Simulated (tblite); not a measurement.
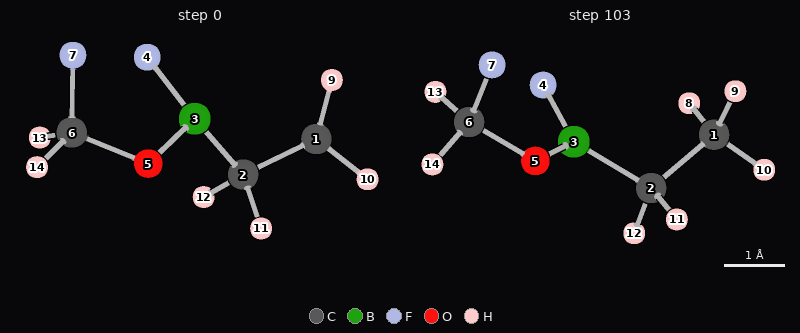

The structure of C3H7BF2O before (left) and after (right) a relaxation, at one scale.

The picture is a ball-and-stick view, seen at a tilt.

The calculation used GFN2-xTB geometry optimisation, gas phase (tblite 0.8.0). 

What changed between the two?

After 103 geometry steps the energy has fallen by 144.8 kJ/mol. The atom that moves furthest after the best rigid fit is H12 (0.82 Å). Largest moves by element: H 0.82 Å, F 0.71 Å, B 0.68 Å, O 0.38 Å, C 0.28 Å. Among the contacts that change: B3–O5 1.487 → 1.345 Å, B3–F4 1.477 → 1.338 Å, C1–C2 1.494 → 1.534 Å, C2–H11 1.127 → 1.090 Å. Among the angles between lasting bonds that change: B3–O5–C6 111.9° → 124.6°, C2–B3–O5 112.7° → 120.9°, F4–B3–O5 112.6° → 118.4°. Among other motions, groups turn about C1–C2 by about 60°, O5–C6 by about 35°. Cost: 0.51 s on 1 thread of Arm Neoverse V1, on a shared host.
